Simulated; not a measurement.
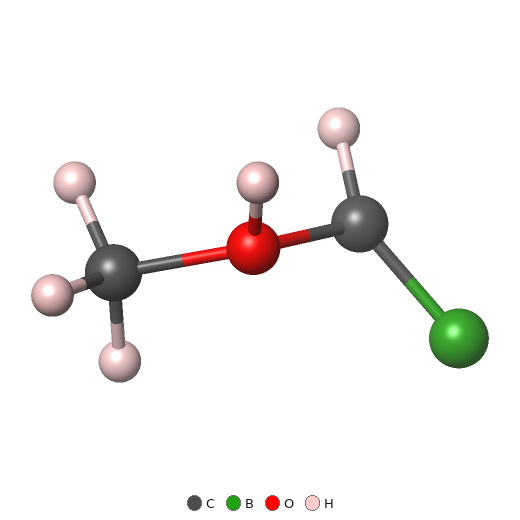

The picture comes from a calculation with the program.

Ball-and-stick drawing of a structure.

Describe the molecule.

Formula C2H5BO. This geometry has C1 symmetry. Coordination, clear cases only: 1 C tetrahedral; 1 C trigonal planar.

The run behind this (9 atoms in its input) took 11 s on 2 threads of Arm Neoverse V2. The host was shared, and the program was a development build.
